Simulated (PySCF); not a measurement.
**Run report: C₇H₇OS, EPR calculation**

C₇H₇OS, multiplicity 2, computed with UKS B3LYP, pcH-1 on C H O S, non-relativistic, mean-field spin-orbit, GIAO (PySCF 2.14.0).

It belongs to a series of runs on one base structure; here: H removed from aryl C.

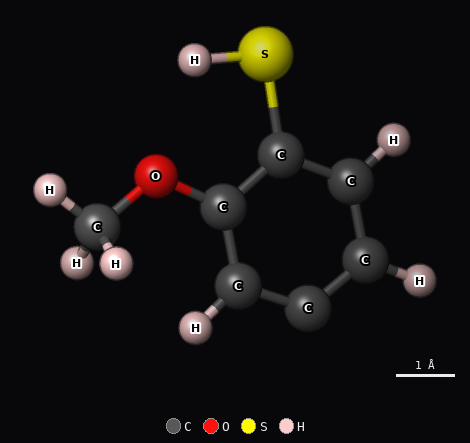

Fig. 1: The structure as given in the input (ball-and-stick view, seen at a tilt).

Input:
```
{"job": {"kind": "epr", "basis": "pcH-1"}, "charge": 0, "multiplicity": 2}
C      2.453432    -0.431418     0.590930
O      1.389926     0.487148     0.536125
C      0.179101     0.059505     0.067236
C     -0.084994    -1.241017    -0.368972
C     -1.342445    -1.526386    -0.812812
C     -2.379846    -0.647757    -0.871024
C     -2.118366     0.650272    -0.436282
C     -0.861191     0.998933     0.025474
S     -0.587763     2.664093     0.565594
H      2.224533    -1.268854     1.257431
H      3.302188     0.123362     0.988203
H      2.704283    -0.812683    -0.403849
H      0.685834    -1.994977    -0.353956
H     -3.358566    -0.919978    -1.230800
H     -2.898421     1.396301    -0.456205
H      0.684697     2.472401     0.891498
```

The first line tells a small driver script what to run in PySCF; the rest is the geometry in Å.

Command:
```bash
OMP_NUM_THREADS=1 python <driver script> task.json out
```

Output:
```
UKS, coarse grid
  cycle   1  E = -744.22809423  |g| = 4.22e-01
  cycle   2  E = -744.17695873  |g| = 5.71e-01
  cycle   3  E = -744.29459237  |g| = 9.60e-02
  cycle   4  E = -744.29781425  |g| = 4.12e-02
  cycle   5  E = -744.29863468  |g| = 1.00e-02
  cycle   6  E = -744.29869262  |g| = 4.83e-03
  cycle   7  E = -744.29870620  |g| = 2.60e-03
  cycle   8  E = -744.29871377  |g| = 1.38e-03
  cycle   9  E = -744.29871711  |g| = 5.73e-04
UKS, final grid
  cycle   1  E = -744.29873382  |g| = 6.89e-04
  cycle   2  E = -744.29873360  |g| = 1.17e-03
  cycle   3  E = -744.29873432  |g| = 2.11e-04
  cycle   4  E = -744.29873439  |g| = 1.62e-04
  cycle   5  E = -744.29873448  |g| = 5.11e-05
  cycle   6  E = -744.29873448  |g| = 1.36e-05
E = -744.29873448 Eh   <S^2> = 0.7575 (exact 0.7500)
g shifts (ppm)      1          2          3
  rmc          -166       -166       -166
  gc             29         14        -24
  oz_so        -510         -8        968
  total        -647       -159        778
hyperfine (MHz)  atom isotope    a_iso     a_fc   dipolar eigenvalues
    0   13C      -0.33      -0.34     -0.45      0.01      0.44
    1   17O       0.06       0.06     -3.90      1.05      2.86
    2   13C      59.59      59.60     -5.54     -1.36      6.90
    3   13C      22.18      22.18    -12.85     -1.80     14.64
    4   13C     409.83     409.93    -79.27    -61.71    140.97
    5   13C      14.08      14.08    -14.27     -2.11     16.38
    6   13C      57.70      57.72     -6.43     -1.72      8.15
    7   13C      -8.57      -8.56     -6.80      2.50      4.30
    8   33S       0.86       0.84     -1.70      0.56      1.14
    9    1H       0.76       0.76     -1.18     -0.88      2.06
   10    1H       1.39       1.39     -0.68     -0.59      1.27
   11    1H       0.77       0.77     -1.18     -0.88      2.06
   12    1H      64.14      64.14     -6.91     -5.77     12.68
   13    1H      54.00      54.00     -6.90     -5.65     12.54
   14    1H      18.83      18.83     -2.95     -2.43      5.38
   15    1H       0.48       0.48     -0.81     -0.65      1.46
```

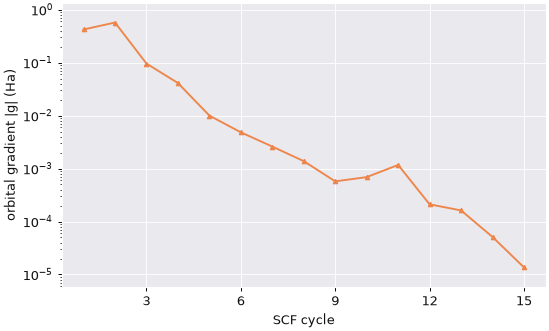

Fig. 2: Convergence of the self-consistent field: orbital gradient |g| against the SCF cycle. All cycles printed in the log are drawn one after another.

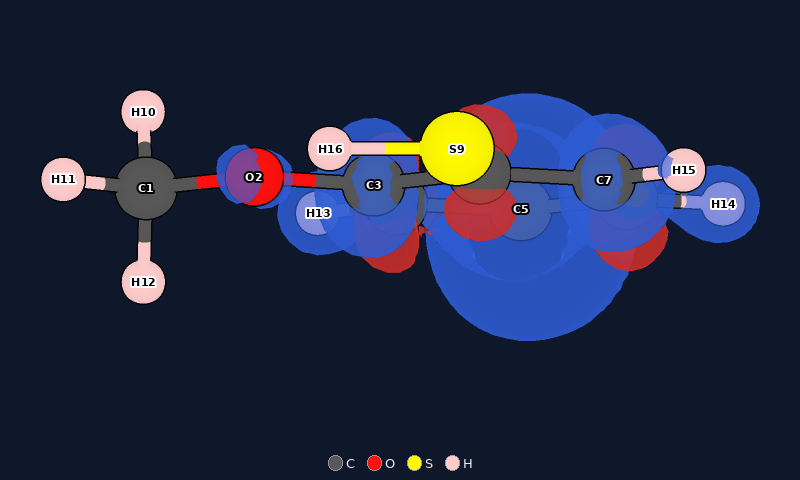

Fig. 3: Isosurfaces of the spin density (α minus β) at +0.015 (blue) and −0.015 e/Å³ (red), seen from the side. The unpaired spin (1 electron) lies mostly on C5 (about 0.8), in electrons by Hirshfeld's partition.

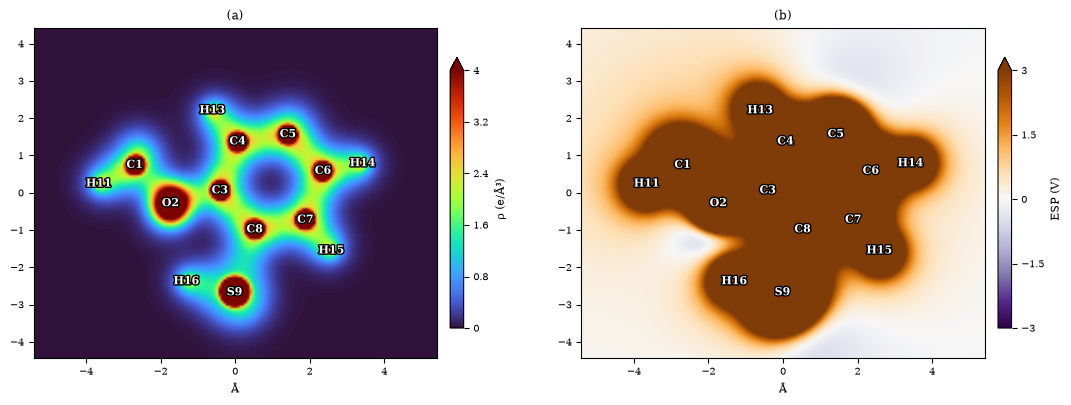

Fig. 4: (a) total electron density; (b) molecular electrostatic potential on the plane of atoms C7, C6 and H14. C–C (1.36 Å): ρ is about 2.2 e/Å³ halfway. C–S (1.77 Å): ρ at the midpoint is about 1.3 e/Å³. C–H (1.08 Å): ρ is about 2.1 e/Å³ halfway. C–C (1.40 Å): ρ at the midpoint is about 2.1 e/Å³.

Key numbers:

```json
{"quantity": "outcome", "value": "converged"}
{"quantity": "total energy", "value": "−744.298734 hartree"}
{"quantity": "⟨S²⟩", "value": "0.758"}
{"quantity": "isotropic g", "value": "2.0023"}
{"quantity": "hardware", "value": "1 CPU thread, shared host"}
{"quantity": "wall time", "value": "2.3 min"}
{"quantity": "peak memory", "value": "1.2 GiB"}
```

Hardware used: one thread of Arm Neoverse V2. The machine was shared with other jobs.
